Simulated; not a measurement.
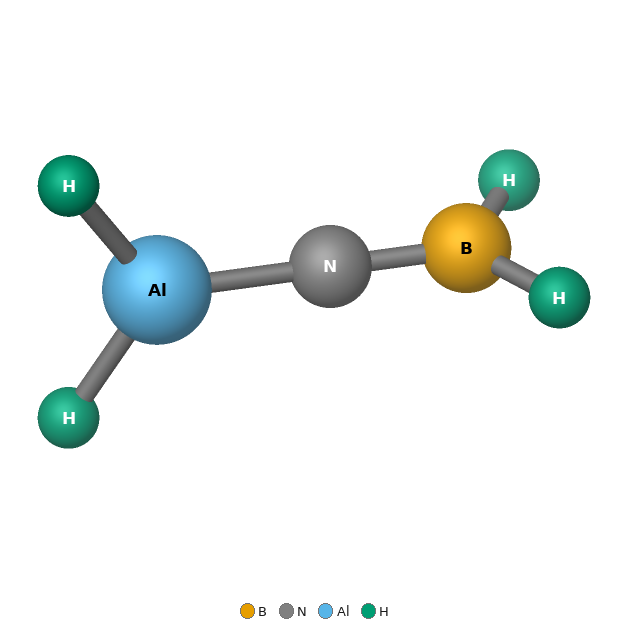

Charge −1, singlet. The computed structure is the end point of a PBE-D4/def2-SVPD optimisation. No frequency run is at hand to confirm it as a minimum. Level of theory: RKS PBE-D4/def2-SVPD.

What is the dispersion correction?

Answer. −12.0 kJ/mol.

Timing: the run behind this (7 atoms in its input) took 19 s (wall time) on 2 threads of Intel Xeon Platinum 8259CL. The host was shared with other jobs. The program was a development build.
